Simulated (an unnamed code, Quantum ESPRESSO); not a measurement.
# 1T-PtSeTe, 1 layer: simulated STM images, part 3 of 4

What would a tunnelling microscope show on 1T-PtSeTe, 1 layer at either bias?

Quantum ESPRESSO 7.5; plane-wave DFT, PBEsol, GBRV ultrasoft pseudopotentials; geometry and cross-check by the unnamed code with PAW datasets.

So far. Step 2 (Relaxation with the unnamed code): The relaxation lowers the energy by 177 meV an atom. Step 4 (Potential by pp.x): The vacuum slopes by 57 meV/Å, alike on both sides: the field of the images of an uncorrected polar slab, so these levels are no clean work functions.

## (6) States from -1 to 0 eV

Level of this step: Tersoff-Hamann image from the integrated local DOS; plane-wave DFT, PBEsol, GBRV ultrasoft pseudopotentials (Quantum ESPRESSO).

plot_num = 10 sums |ψ|² between emin and emax. In the Tersoff-Hamann picture the current is taken as proportional to this sum, best at low bias; filled states show at negative sample bias.

Contents of ildos0.in:

```
&inputpp
  prefix = 'nscf'
  outdir = './out'
  filplot = 'ildos0.dat'
  plot_num = 10
  emin = -1.4624
  emax = -0.4624
/
```

The run is started by

```sh
$ OMP_NUM_THREADS=1 mpirun -n 4 pp.x -in ildos0.in > ildos0.out
```

Numbers of over 12 decimals in the logs are rounded to 6 here.

Log:

```text
[banner, memory and clock lines left out]
Program POST-PROC v.7.5 starts

          URL

     ./out/nscf.save/

     IMPORTANT: XC functional enforced from input :
     Exchange-correlation= PBESOL
                           (   1   4  10   8   0   0   0)
     Any further DFT definition will be discarded
     Please, verify this is what you really want

     negative rho (up, down):  1.697E-01 0.000E+00

     Calling punch_plot, plot_num =  10
     Writing data to file  ildos0.dat
     Message from routine chdens:
     namelist plot not found or invalid, exiting
```

Read from the output:

| Item | Value |
| --- | --- |
| corrugation, -1 to 0 eV, current set at 2.5 Å | 0.8892 Å |
| corrugation, -1 to 0 eV, current set at 3.5 Å | 0.3423 Å |
| decay constant κ of the states from -1 to 0 eV (the density falls as exp(−2κz)) | 1.209 Å⁻¹ |

Window -1 to 0 eV. Planar mean of the window's density against height over the top atom:

```
height over the top atom (Å)  planar mean of the window's density (e/Å³)
                        1.50                                     0.00568
                        1.70                                     0.00356
                        1.90                                     0.00221
                        2.10                                     0.00136
                        2.30                                      8.4e-4
                        2.50                                      5.2e-4
                        2.70                                      3.2e-4
                        2.90                                      2.0e-4
                        3.10                                      1.2e-4
                        3.30                                      7.6e-5
                        3.50                                      4.7e-5
                        3.70                                      2.9e-5
                        3.90                                      1.8e-5
                        4.10                                      1.1e-5
                        4.30                                      6.7e-6
                        4.50                                      4.1e-6
                        4.70                                      2.5e-6
                        4.90                                      1.6e-6
```

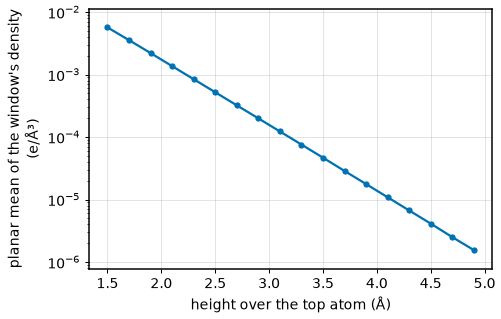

Planar mean of the window's density against height over the top atom.

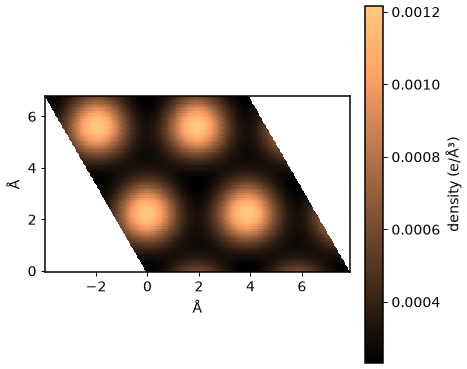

Density over a1 and a2. Window -1 to 0 eV about the Fermi level; constant height, 2.5 Å over the top atom. The cell is repeated, with its origin at the lower left corner.

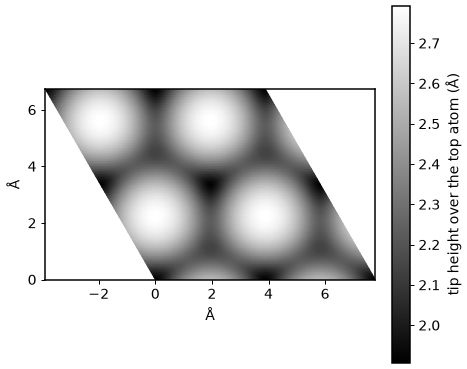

Tip height over the top atom over a1 and a2. Window -1 to 0 eV about the Fermi level; constant current, set by the mean density at 2.5 Å. The cell is repeated, with its origin at the lower left corner.

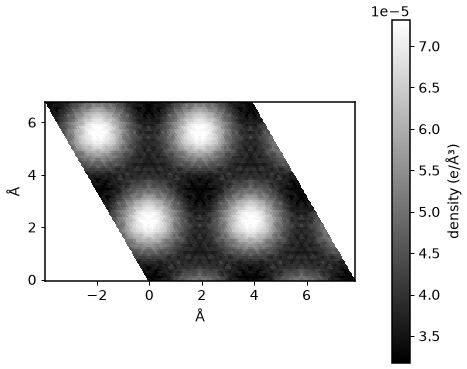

Density over a1 and a2. Window -1 to 0 eV about the Fermi level; constant height, 3.5 Å over the top atom. The cell is repeated, with its origin at the lower left corner.

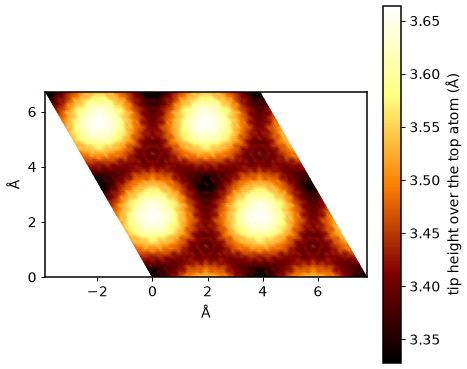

Tip height over the top atom over a1 and a2. Window -1 to 0 eV about the Fermi level; constant current, set by the mean density at 3.5 Å. The cell is repeated, with its origin at the lower left corner.

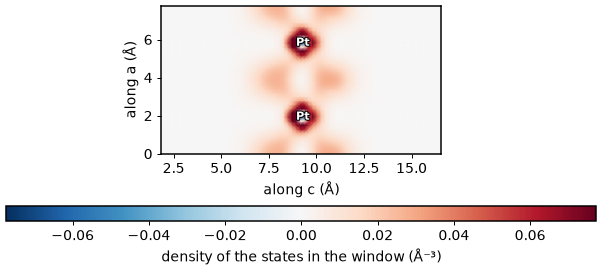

Density of the states in the window in the ca plane at fractional y = 0.000, with atoms of Pt within 0.2 Å of it. The map starts off the cell's origin, so that atoms lie inside it. The far vacuum is left out of the map.

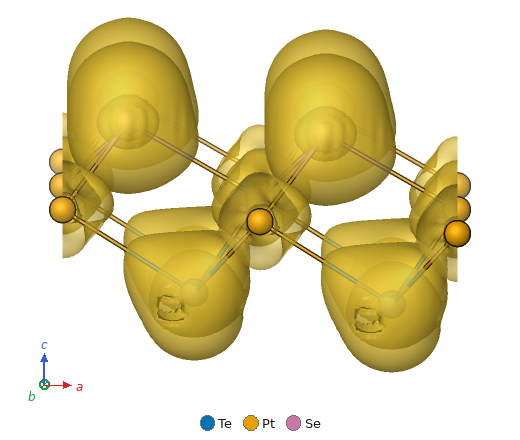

Surfaces of density of the states in the window = ±0.036 Å⁻³, which hold about 50 % of the integral of its size. The two colours are the two signs. 2×2×1 cells are drawn.

Shared out to the nearest atoms, the density of the states in the window (by size) has 47 % on Se; its largest share on one atom is 47 % (Se3), and it takes 3 of the 3 atoms to pass 80 %.

## (7) States from 0 to 1 eV

Contents of ildos1.in:

```
&inputpp
  prefix = 'nscf'
  outdir = './out'
  filplot = 'ildos1.dat'
  plot_num = 10
  emin = -0.4624
  emax = 0.5376
/
```

The run is started by

```sh
$ OMP_NUM_THREADS=1 mpirun -n 4 pp.x -in ildos1.in > ildos1.out
```

Numbers from this step:

- corrugation, 0 to 1 eV, current set at 2.5 Å: 0.5273 Å
- corrugation, 0 to 1 eV, current set at 3.5 Å: 0.3408 Å
- decay constant κ of the states from 0 to 1 eV (the density falls as exp(−2κz)): 1.138 Å⁻¹

Window 0 to 1 eV. The planar mean of the window's density by height over the top atom:

| height over the top atom (Å) | planar mean of the window's density (e/Å³) |
| --- | --- |
| 1.50 | 0.00379 |
| 1.70 | 0.00251 |
| 1.90 | 0.00164 |
| 2.10 | 0.00106 |
| 2.30 | 6.8e-4 |
| 2.50 | 4.4e-4 |
| 2.70 | 2.8e-4 |
| 2.90 | 1.8e-4 |
| 3.10 | 1.1e-4 |
| 3.30 | 7.2e-5 |
| 3.50 | 4.5e-5 |
| 3.70 | 2.9e-5 |
| 3.90 | 1.8e-5 |
| 4.10 | 1.1e-5 |
| 4.30 | 7.2e-6 |
| 4.50 | 4.6e-6 |
| 4.70 | 2.9e-6 |
| 4.90 | 1.9e-6 |

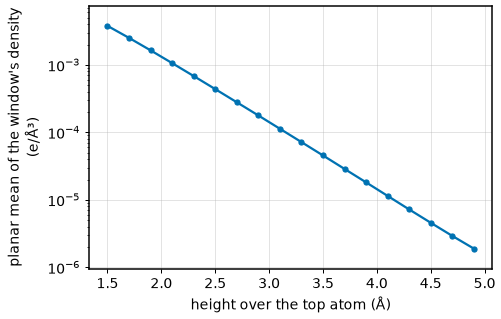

Planar mean of the window's density, plotted against height over the top atom.

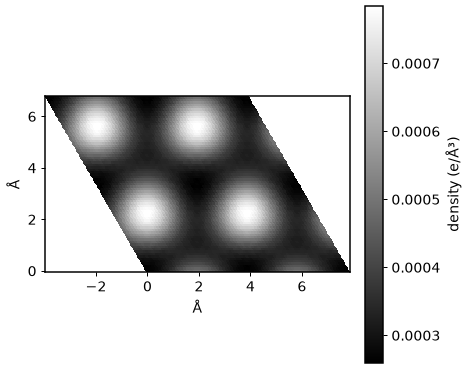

Density over a1 and a2. Window 0 to 1 eV about the Fermi level; constant height, 2.5 Å over the top atom. The cell is repeated, with its origin at the lower left corner.

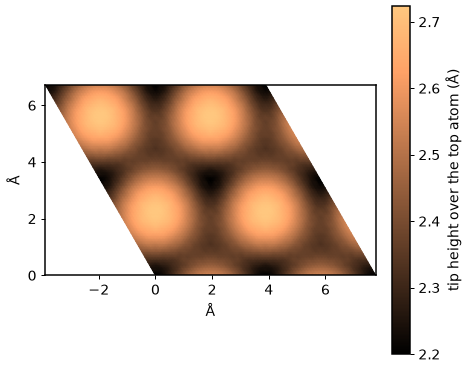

Tip height over the top atom over a1 and a2. Window 0 to 1 eV about the Fermi level; constant current, set by the mean density at 2.5 Å. The cell is repeated, with its origin at the lower left corner.

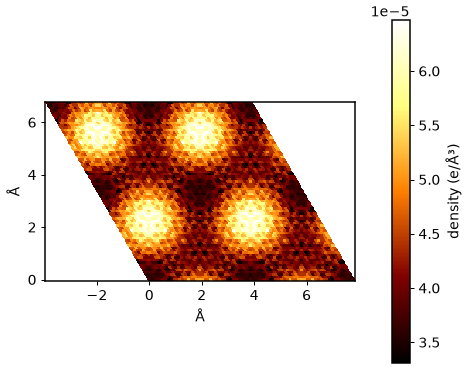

Density over a1 and a2. Window 0 to 1 eV about the Fermi level; constant height, 3.5 Å over the top atom. The cell is repeated, with its origin at the lower left corner.

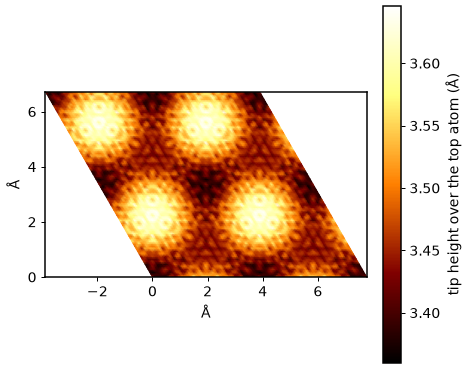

Tip height over the top atom over a1 and a2. Window 0 to 1 eV about the Fermi level; constant current, set by the mean density at 3.5 Å. The cell is repeated, with its origin at the lower left corner.

## (8) Image for the window -0.3 to 0 eV

Contents of ildos2.in:

```
&inputpp
  prefix = 'nscf'
  outdir = './out'
  filplot = 'ildos2.dat'
  plot_num = 10
  emin = -0.7624
  emax = -0.4624
/
```

The run is started by

```sh
$ OMP_NUM_THREADS=1 mpirun -n 4 pp.x -in ildos2.in > ildos2.out
```

Window -0.3 to 0 eV. The planar mean of the window's density stays at 0 e/Å³ for height over the top atom from 1.5 to 4.9 Å.

The density is 0 e/Å³ all over the map of a1 and a2.

## (9) Image for the window 0 to 2.2 eV

Contents of ildos3.in:

```
&inputpp
  prefix = 'nscf'
  outdir = './out'
  filplot = 'ildos3.dat'
  plot_num = 10
  emin = -0.4624
  emax = 1.7376
/
```

The run is started by

```sh
$ OMP_NUM_THREADS=1 mpirun -n 4 pp.x -in ildos3.in > ildos3.out
```

Read from the output:

```
corrugation, 0 to 2.2 eV, current set at 2.5 Å                                   : 0.5524 Å
corrugation, 0 to 2.2 eV, current set at 3.5 Å                                   : 0.4046 Å
decay constant κ of the states from 0 to 2.2 eV (the density falls as exp(−2κz)) : 1.156 Å⁻¹
```

Window 0 to 2.2 eV. Planar mean of the window's density against height over the top atom:

| height over the top atom (Å) | planar mean of the window's density (e/Å³) |
| --- | --- |
| 1.50 | 0.00912 |
| 1.70 | 0.00583 |
| 1.90 | 0.00369 |
| 2.10 | 0.00233 |
| 2.30 | 0.00146 |
| 2.50 | 9.2e-4 |
| 2.70 | 5.8e-4 |
| 2.90 | 3.6e-4 |
| 3.10 | 2.3e-4 |
| 3.30 | 1.4e-4 |
| 3.50 | 9.1e-5 |
| 3.70 | 5.8e-5 |
| 3.90 | 3.6e-5 |
| 4.10 | 2.3e-5 |
| 4.30 | 1.4e-5 |
| 4.50 | 9.2e-6 |
| 4.70 | 5.9e-6 |
| 4.90 | 3.9e-6 |

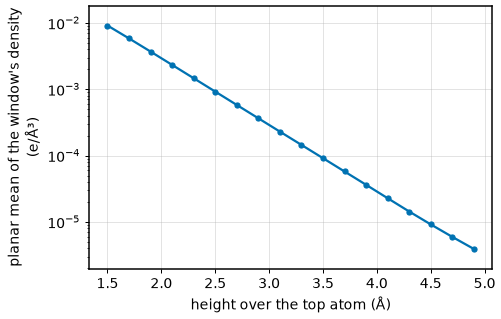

Planar mean of the window's density against height over the top atom.

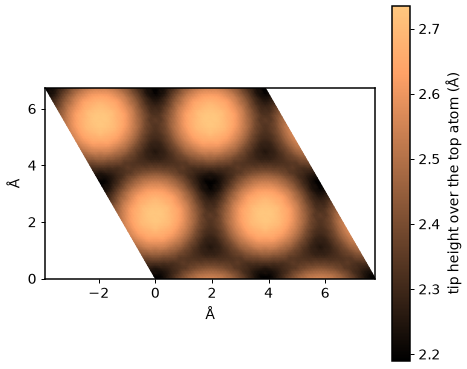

Tip height over the top atom over a1 and a2. Window 0 to 2.2 eV about the Fermi level; constant current, set by the mean density at 2.5 Å. The cell is repeated, with its origin at the lower left corner.

## (10) The same in the unnamed code

As a check, the same structure is run in the unnamed code.

Level of this step: plane-wave DFT, PBE, unnamed-code PAW (unnamed code).

Contents of input.yaml:

```yaml
crystal:
  lattice:
    - [3.885, 0.0, 0.0]
    - [-1.9425, 3.3645086937, 0.0]
    - [0.0, 0.0, 18.3323254811]
  atoms:
    - { symbol: Te, position: [0.6666666667, 0.3333333333, 0.4287296552] }
    - { symbol: Pt, position: [0.0, 0.0, 0.505759686] }
    - { symbol: Se, position: [0.3333333333, 0.6666666667, 0.5761783983] }
kpoints:
  mp_grid: { grid: [18, 18, 1] }
hamiltonian:
  xc: pbe
scf:
  occupations: { method: fermi_dirac, width: 0.05 }
  convergence: { dr2_threshold: 1.0e-08 }
output:
  band_densities:
    - { e_range: [-1.0, 0.0] }
    - { e_range: [0.0, 1.0] }
    - { e_range: [-0.3, 0.0] }
    - { e_range: [0.0, 2.2] }
  write_potential: true
  write_density: true
  volumetric_format: npy
```

The run is started by

```sh
$ dft run input.yaml --threads 4 --pin off --max-ram 8192MiB --backend cpu --events-out ev --progress --plain --runs-dir out
```

Log:

```text
[...]
Crystal: 3 atoms, lattice volume = 239.624 Å³
Basis set: ecut = 420 eV, 4765 PW (Γ)
Bands: 30, of which v1, the nominal top of the filled ones, is band 25 counted from 1 (24 counted from 0)
Symmetry: 6 space group operations
[...]
k-points: 37 of 324 (time reversal used)
[...]
SCF iter   1: F=—  HF=-24973.111649 eV  |F-HF|=—  |Δ(HF+E_count)|=         —  Δρ=1.95e-3  dr2=1.93e-2  ethr=1.77e-3  ⟨swp⟩=8.7  Hψ=5426  notcnv=0
[...]
SCF iter   9: F=-24973.109576 eV  HF=-24973.109576 eV  |F-HF|=1.19e-9  |Δ(HF+E_count)|=   1.57e-8  Δρ=9.27e-7  dr2=4.26e-9  ethr=2.00e-11  ⟨swp⟩=6.2  Hψ=3706  notcnv=0
SCF 1 converged in 9 iterations: F = -24973.109576 eV  dr2 = 4.26e-9
[...]
NSCF: frozen V_eff on 37 k-points
WARN: The output density's exchange-correlation potential varies sharply where the density is thin. Do not read a vacuum level from v_tot or v_xc, or from such a field of the output density. On a cell that repeats whose density bears no net charge and no dipole along the vacuum's axis use v_es (v_loc + v_h of the components); under efield.dipole_correction with no amplitude use v_es + v_field, which holds any externa [...]
SCF converged after 9 iterations
Free energy (F): -24973.109576 eV
[...]
Internal energy: -24973.109570 eV  (E = F + TS)
E sigma→0 (E₀):  -24973.109573 eV
Entropy (-TS):   -0.000006 eV (-0.002 meV/atom)
Fermi energy:    0.308762 eV
[...]
--- Band table (eV; the first three rows and the last of 37) ---
  k-point 0: bands = [... 21 lower, -1.8399, -0.7421, -0.1933, -0.1933, 2.4927, 2.4927, 3.7063, 4.7244, ... 1 higher]
  k-point 1: bands = [... 21 lower, -1.9057, -0.7102, -0.2628, -0.2057, 2.2338, 2.4362, 3.8260, 4.8153, ... 1 higher]
  k-point 2: bands = [... 21 lower, -2.1006, -0.6538, -0.3759, -0.2570, 1.6813, 2.3035, 4.1013, 4.9626, ... 1 higher]
  k-point 36: bands = [... 21 lower, -3.0535, -2.4096, -1.5898, -1.4218, 0.8527, 1.5749, 4.8466, 6.6475, ... 1 higher]
--- Band densities, each state counted as filled ---
  window                                       electrons  max residual (eV)  cut levels
  e_range: [-1, 0]                              1.308642             1.6e-5           0
  e_range: [0, 1]                               1.308642             5.0e-4           0
  e_range: [-0.3, 0]                            0.000000                  -           0
  e_range: [0, 2.2]                             4.000000             2.2e-6           0
```

It took 10 s on 4 threads; peak memory 0.69 GiB; 40 s of CPU time.

This step gave:

| Quantity | Value |
| --- | --- |
| free energy | -24973.1096 eV |
| Fermi energy | 0.3088 eV |
| gap by band count | 1.028 eV |
| corrugation, -1 to 0 eV, current set at 2.5 Å | 0.8414 Å |
| corrugation, -1 to 0 eV, current set at 3.5 Å | 0.3106 Å |
| decay constant κ of the states from -1 to 0 eV (the density falls as exp(−2κz)) | 1.220 Å⁻¹ |
| apparent barrier height (κ/0.512)², -1 to 0 eV | 5.669 eV |
| corrugation, 0 to 1 eV, current set at 2.5 Å | 0.5206 Å |
| corrugation, 0 to 1 eV, current set at 3.5 Å | 0.2436 Å |
| decay constant κ of the states from 0 to 1 eV (the density falls as exp(−2κz)) | 1.155 Å⁻¹ |
| apparent barrier height (κ/0.512)², 0 to 1 eV | 5.085 eV |
| corrugation, 0 to 2.2 eV, current set at 2.5 Å | 0.5487 Å |
| corrugation, 0 to 2.2 eV, current set at 3.5 Å | 0.2841 Å |
| decay constant κ of the states from 0 to 2.2 eV (the density falls as exp(−2κz)) | 1.157 Å⁻¹ |

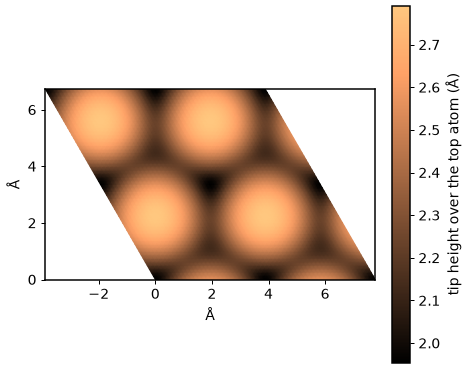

Tip height over the top atom over a1 and a2. Window -1 to 0 eV about the Fermi level; constant current, set by the mean density at 2.5 Å. The cell is repeated, with its origin at the lower left corner.

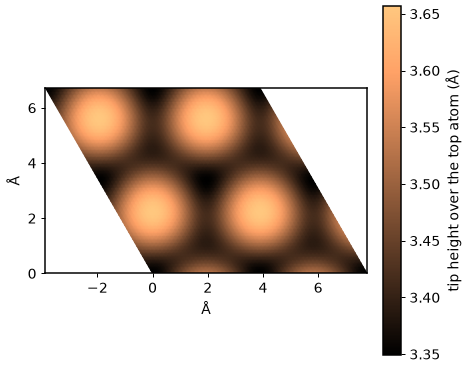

Tip height over the top atom over a1 and a2. Window -1 to 0 eV about the Fermi level; constant current, set by the mean density at 3.5 Å. The cell is repeated, with its origin at the lower left corner.

(Continued in part 4 of 4.)

[Logs are printed without paths, hosts, clocks, repeated set-up lines and the standing remarks that a program may print on its own settings, such as how far it seeks lower states.]

[Hosts, paths, dates, database ids (printed as entryN), source tags and the programs' standing remarks are cut or masked in the printed files.]

[Maps of the electrostatic potential energy from the unnamed code leave out the sawtooth potential of an applied field or a dipole correction, so their vacuum need not be flat; planar profiles and work functions include it.]
